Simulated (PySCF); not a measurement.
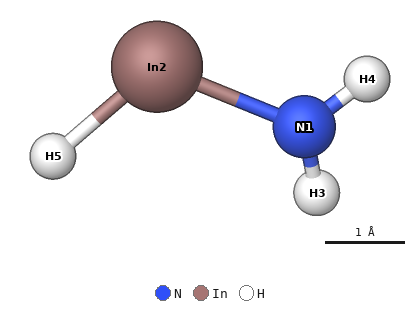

The input geometry (ball-and-stick view, seen at an oblique angle; atoms are numbered from 1 in the order of the input). Sticks mark near contacts. Bond lengths as drawn: H–In 1.76 Å, H–N 1.01 Å and In–N 2.04 Å.

**InNH$_{3}$: polarizability calculation**

The run: polarizability calculation of InNH$_{3}$, multiplicity 2, SMILES [NH2][InH]. Method and program: HF/def2-TZVPPD, UHF, core potentials def2-svp (PySCF 2.14.0).

The geometry comes from this level: PBE0-D4/def2-TZVP.

Output
```
PySCF version 2.14.0

[INPUT] num. atoms = 5
[INPUT] num. electrons = 31
[INPUT] charge = 0
[INPUT] spin (= nelec alpha-beta = 2S) = 1
[INPUT] symmetry False subgroup None
[INPUT] Mole.unit = angstrom
[INPUT] Symbol           X                Y                Z      unit          X                Y                Z       unit  Magmom
[INPUT]  1 N     -0.299400000000  -0.736500000000   0.264700000000 AA   -0.565784001695  -1.391783290742   0.500210505172 Bohr   0.0
[INPUT]  2 In     0.846600000000   0.946400000000   0.296000000000 AA    1.599842137057   1.788436804288   0.559358932871 Bohr   0.0
[INPUT]  3 H     -0.846800000000  -0.960800000000  -0.554700000000 AA   -1.600220082282  -1.815648860482  -1.048231081296 Bohr   0.0
[INPUT]  4 H      0.017600000000  -1.585600000000   0.707600000000 AA    0.033259179792  -2.996349743110   1.337170205742 Bohr   0.0
[INPUT]  5 H      0.331900000000   2.262600000000  -0.755100000000 AA    0.627200100743   4.275694329441  -1.426932196659 Bohr   0.0

nuclear repulsion = 61.8527460749848
number of shells = 52
number of NR pGTOs = 206
number of NR cGTOs = 144
basis = def2-tzvppd
ecp = {'In': 'def2-svp'}

******** <class 'pyscf.scf.uhf.UHF'> ********
method = UHF
initial guess = minao
damping factor = 0
level_shift factor = 0
DIIS = <class 'pyscf.scf.diis.CDIIS'>
diis_start_cycle = 1
diis_space = 8
diis_damp = 0
SCF conv_tol = 1e-10
SCF conv_tol_grad = None
SCF max_cycles = 50
direct_scf = True
direct_scf_tol = 1e-13
number electrons alpha = 16  beta = 15
Set gradient conv threshold to 1e-05
init E= -211.945707180542
  alpha nocc = 16  HOMO = -0.499376505306328  LUMO = -0.340133947183741
  beta  nocc = 15  HOMO = -0.577211229850134  LUMO = -0.499376505306328

WARN: HOMO -0.499376505306328 >= LUMO -0.499376505306328

cycle= 1 E= -244.963567136625  delta_E=  -33  |g|= 1.27  |ddm|=   33
  alpha nocc = 16  HOMO = -0.166096967668834  LUMO = 0.0630667407941738
  beta  nocc = 15  HOMO = -0.271229069166194  LUMO = 0.0402780269267975
  HOMO = -0.166096967669  LUMO = 0.0402780269268  gap/eV = 5.61575
cycle= 2 E= -245.305176315493  delta_E= -0.342  |g|= 0.601  |ddm|= 3.74
  alpha nocc = 16  HOMO = -0.278773503857574  LUMO = 0.0455999995596202
  beta  nocc = 15  HOMO = -0.355802711562733  LUMO = 0.00727657870060305
  HOMO = -0.278773503858  LUMO = 0.0072765787006  gap/eV = 7.78382
cycle= 3 E= -245.40037028356  delta_E= -0.0952  |g|= 0.0721  |ddm|= 0.834
  alpha nocc = 16  HOMO = -0.289576943069806  LUMO = 0.043425690242779
  beta  nocc = 15  HOMO = -0.358489629728954  LUMO = 0.0107026282243794
  HOMO = -0.28957694307  LUMO = 0.0107026282244  gap/eV = 8.17102
cycle= 4 E= -245.4040459121  delta_E= -0.00368  |g|= 0.018  |ddm|= 0.221
  alpha nocc = 16  HOMO = -0.293822228110798  LUMO = 0.0432474585782001
  beta  nocc = 15  HOMO = -0.366721922707553  LUMO = 0.0135087417029851
  HOMO = -0.293822228111  LUMO = 0.013508741703  gap/eV = 8.36290
cycle= 5 E= -245.40498795903  delta_E= -0.000942  |g|= 0.00923  |ddm|= 0.107
  alpha nocc = 16  HOMO = -0.295004964305042  LUMO = 0.0431232313302674
  beta  nocc = 15  HOMO = -0.36654625851406  LUMO = 0.0139804288883365
  HOMO = -0.295004964305  LUMO = 0.0139804288883  gap/eV = 8.40792
cycle= 6 E= -245.405168688727  delta_E= -0.000181  |g|= 0.00533  |ddm|= 0.0351
  alpha nocc = 16  HOMO = -0.295222993319143  LUMO = 0.0431041681218631
  beta  nocc = 15  HOMO = -0.369059295662153  LUMO = 0.014016687382302
  HOMO = -0.295222993319  LUMO = 0.0140166873823  gap/eV = 8.41484
cycle= 7 E= -245.40525163223  delta_E= -8.29e-05  |g|= 0.00323  |ddm|= 0.0223
  alpha nocc = 16  HOMO = -0.294869885081981  LUMO = 0.0432460404908733
  beta  nocc = 15  HOMO = -0.370377872320178  LUMO = 0.0140606920939632
  HOMO = -0.294869885082  LUMO = 0.014060692094  gap/eV = 8.40643
cycle= 8 E= -245.405292516903  delta_E= -4.09e-05  |g|= 0.0015  |ddm|= 0.0179
  alpha nocc = 16  HOMO = -0.294775506412632  LUMO = 0.0432595585039401
  beta  nocc = 15  HOMO = -0.37148751353077  LUMO = 0.0139507652355491
  HOMO = -0.294775506413  LUMO = 0.0139507652355  gap/eV = 8.40087
cycle= 9 E= -245.405301658457  delta_E= -9.14e-06  |g|= 0.000614  |ddm|= 0.00921
  alpha nocc = 16  HOMO = -0.294735016026927  LUMO = 0.0432582456373154
  beta  nocc = 15  HOMO = -0.371839698259821  LUMO = 0.0138884444975051
  HOMO = -0.294735016027  LUMO = 0.0138884444975  gap/eV = 8.39807
cycle= 10 E= -245.40530295945  delta_E= -1.3e-06  |g|= 0.00031  |ddm|= 0.00314
  alpha nocc = 16  HOMO = -0.294704155869644  LUMO = 0.0432722068255934
  beta  nocc = 15  HOMO = -0.37200285053774  LUMO = 0.0138941770131407
  HOMO = -0.29470415587  LUMO = 0.0138941770131  gap/eV = 8.39739
cycle= 11 E= -245.405303263395  delta_E= -3.04e-07  |g|= 0.000173  |ddm|= 0.00118
  alpha nocc = 16  HOMO = -0.29470894713522  LUMO = 0.0432727829249972
  beta  nocc = 15  HOMO = -0.372143569669968  LUMO = 0.0139041082467646
  HOMO = -0.294708947135  LUMO = 0.0139041082468  gap/eV = 8.39779
cycle= 12 E= -245.405303381116  delta_E= -1.18e-07  |g|= 7.41e-05  |ddm|= 0.000887
  alpha nocc = 16  HOMO = -0.294706575843806  LUMO = 0.0432721118489058
  beta  nocc = 15  HOMO = -0.372186236214127  LUMO = 0.0139079124061574
  HOMO = -0.294706575844  LUMO = 0.0139079124062  gap/eV = 8.39783
cycle= 13 E= -245.405303399729  delta_E= -1.86e-08  |g|= 3.97e-05  |ddm|= 0.000309
  alpha nocc = 16  HOMO = -0.294709720952001  LUMO = 0.0432696694356725
  beta  nocc = 15  HOMO = -0.372209060614891  LUMO = 0.0139068736645633
  HOMO = -0.294709720952  LUMO = 0.0139068736646  gap/eV = 8.39789
cycle= 14 E= -245.405303405233  delta_E= -5.5e-09  |g|= 2e-05  |ddm|= 0.000193
  alpha nocc = 16  HOMO = -0.294710796632195  LUMO = 0.0432687743533612
  beta  nocc = 15  HOMO = -0.372216310862944  LUMO = 0.0139066376016501
  HOMO = -0.294710796632  LUMO = 0.0139066376017  gap/eV = 8.39791
cycle= 15 E= -245.405303406684  delta_E= -1.45e-09  |g|= 1.01e-05  |ddm|= 0.000103
  alpha nocc = 16  HOMO = -0.294711074243203  LUMO = 0.0432688932564503
  beta  nocc = 15  HOMO = -0.37221884425804  LUMO = 0.0139073830672007
  HOMO = -0.294711074243  LUMO = 0.0139073830672  gap/eV = 8.39794
cycle= 16 E= -245.405303407083  delta_E= -3.99e-10  |g|= 4.02e-06  |ddm|= 5.64e-05
  alpha nocc = 16  HOMO = -0.294711482174046  LUMO = 0.0432687525134671
  beta  nocc = 15  HOMO = -0.372220366291899  LUMO = 0.0139074101382821
  HOMO = -0.294711482174  LUMO = 0.0139074101383  gap/eV = 8.39795
cycle= 17 E= -245.40530340713  delta_E= -4.69e-11  |g|= 2.44e-06  |ddm|= 1.46e-05
  alpha nocc = 16  HOMO = -0.294711339176864  LUMO = 0.043268778091936
  beta  nocc = 15  HOMO = -0.372219525623377  LUMO = 0.0139074745097396
  HOMO = -0.294711339177  LUMO = 0.0139074745097  gap/eV = 8.39795
```

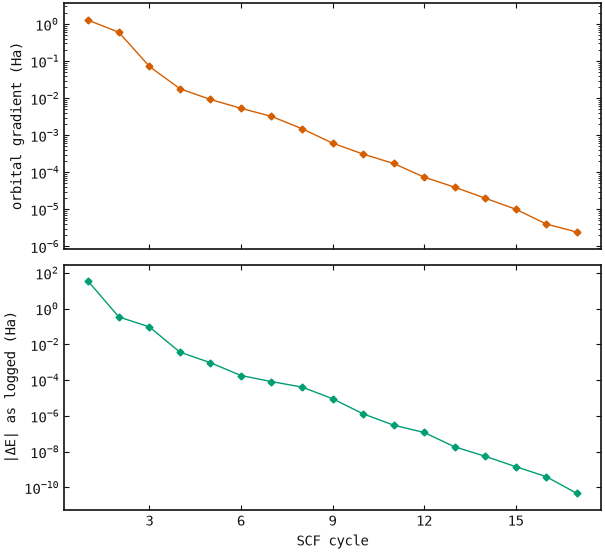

Convergence of the self-consistent field: orbital gradient and size of the energy change against the SCF cycle. The residual falls at every step.

```
Extra cycle  E= -245.405303407138  delta_E= -8.07e-12  |g|= 1.75e-06  |ddm|= 3.65e-06
converged SCF energy = -245.405303407138  <S^2> = 0.76072595  2S+1 = 2.0106973
total energy: -245.40530341 hartree
Isotropic polarizability 54.9912220455
Polarizability anisotropy 7.57827921494
isotropic polarizability 54.9912 bohr^3
```

The run was set up as follows.

Input (input.py)
```python
# [NH2][InH]
import numpy
from pyscf import gto, scf
from pyscf.prop.polarizability import uhf

system = gto.Mole()
system.atom = '''
N       -0.299400      -0.736500       0.264700
In       0.846600       0.946400       0.296000
H       -0.846800      -0.960800      -0.554700
H        0.017600      -1.585600       0.707600
H        0.331900       2.262600      -0.755100
'''
system.ecp = {'In': 'def2-svp'}
system.basis = 'def2-tzvppd'
system.spin = 1
system.verbose = 4
system.max_memory = 1860
system.build()

myscf = scf.UHF(system)
myscf.conv_tol = 1e-10
myscf.kernel()
if not myscf.converged:
    myscf = myscf.newton().run(myscf.mo_coeff, myscf.mo_occ)

e_tot = myscf.e_tot
print(f'total energy: {e_tot:.8f} hartree')
pol = uhf.Polarizability(myscf)
alpha = pol.polarizability()
print('isotropic polarizability %.4f bohr^3' % (numpy.trace(alpha) / 3))
alpha_w = pol.polarizability_with_freq(freq=0.0774)
beta = pol.hyper_polarizability()
```

Command:
```bash
OMP_NUM_THREADS=1 python input.py
```

Key numbers

```csv
quantity,value
outcome,converged
total energy,−245.405303 hartree
basis functions,144
⟨S²⟩,0.761
dipole moment,0.97 D
hardware,"1 thread of Arm Neoverse V1, 24 GiB of memory available, shared host"
wall time,89 s
peak memory,0.53 GiB
```

Also noted for this run: the logged alpha LUMO, the gap or both are in doubt.
